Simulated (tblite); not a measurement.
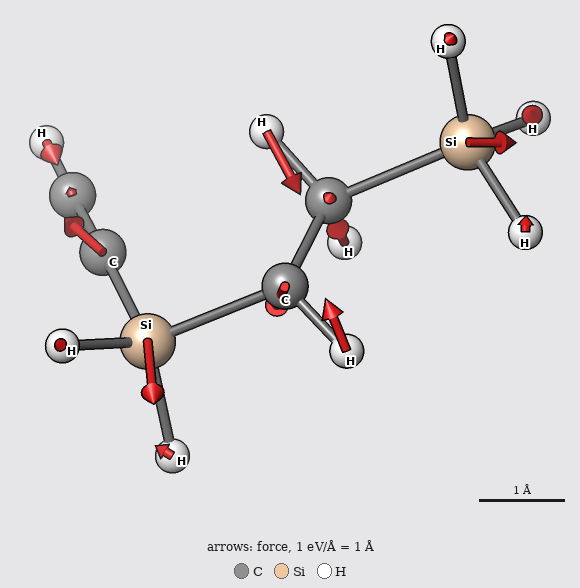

Starting geometry of C4H9Si2 (multiplicity 2) with the computed forces as red arrows. The picture is a ball-and-stick view, seen from a free direction.

Theory: GFN2-xTB geometry optimisation, gas phase (tblite 0.8.0). 

Question: Is this structure relaxed? If not, where do the atoms go?

Answer: It isn't relaxed: the largest force vector, on a C atom, is 1.36 eV/Å. The final displacements have little in common with the starting forces (cosine between the two patterns 0.12). An H atom moves most after the best rigid fit: 1.41 Å. Largest moves by element: H 1.41 Å, C 1.00 Å, Si 0.40 Å. Among the contacts that change: C–Si 1.887 → 1.932 Å, C–C 1.503 → 1.460 Å, C–H 1.118 → 1.090 Å, C–Si 1.828 → 1.856 Å. Among the angles between lasting bonds that change: Si–C–C 108.6° → 123.5°, C–Si–H 111.8° → 106.0°, Si–C–H 114.9° → 120.3°. Among other motions, groups turn about C–Si by about 30°. The energy falls by 61.9 kJ/mol in 115 geometry steps. The run took 0.78 s on 1 thread of Arm Neoverse V1, on a shared host.
